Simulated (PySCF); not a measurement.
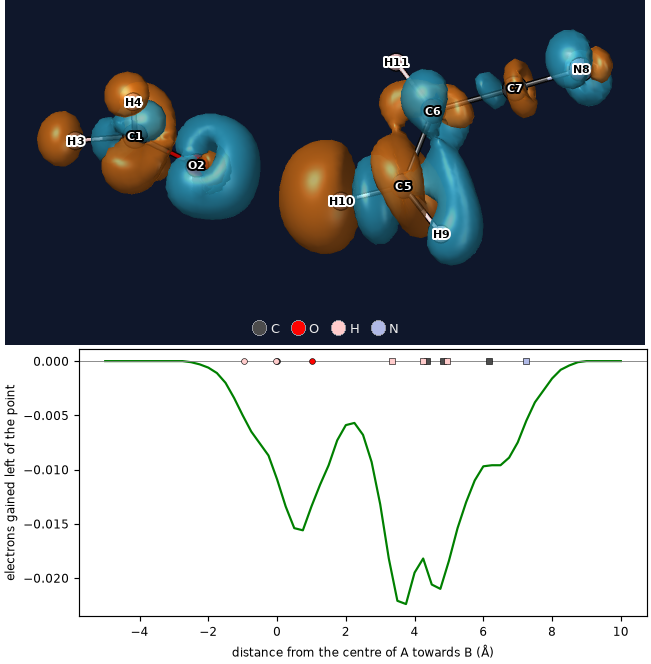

*C4H5NO, SMILES `C=O.C=CC#N`. Density of the complex less the densities of the two fragments at the same geometry, ±0.002 e/Å³ (light blue: gain, orange: loss). Fragment A: H2CO (atoms 1–4); fragment B: H3C3N. Below: the charge-displacement curve along the line of centres (A on the left).*

PySCF calculation, PBE/6-31G*, gas phase; geometry: GFN2-xTB.

Cartesian coordinates (Å):

```
C1      -3.6529   -0.4703   -0.2035
O2      -2.7627    0.1980    0.2259
H3      -4.6533   -0.4974    0.2578
H4      -3.5399   -1.1105   -1.0937
C5       0.5177    1.0099   -0.1027
C6       1.1663   -0.0932    0.2535
C7       2.5467   -0.2743    0.0292
N8       3.6680   -0.4335   -0.1515
H9       1.0250    1.8298   -0.5852
H10     -0.5382    1.1174    0.0766
H11      0.6656   -0.9212    0.7390
```

> How is the density rearranged on binding?

Hirshfeld charges show 0.006 e passing from A to B. By Hirshfeld charges, electrons gather most on O2 (−0.009 e) and leave H10 most (+0.012 e); 0.05 e is displaced in all, which induces a dipole of 0.53 D.

> What is the interaction energy, and which contacts carry it?

The counterpoise-corrected interaction energy of the frozen fragments is −1.6 kcal/mol without dispersion correction and −2.2 kcal/mol with D3(BJ). The pair geometry is semi-empirical, not a minimum at this level. Contacts: O2···H10, weak C–H hydrogen bond, 2.41 Å, ρ = 0.010 a.u. The pose is a local one from a semi-empirical search, not shown to be the most stable.

The PySCF run behind this (11 atoms in its input) needed 27 s of wall time on one thread of Arm Neoverse V2. The host was shared, so the time is rough.
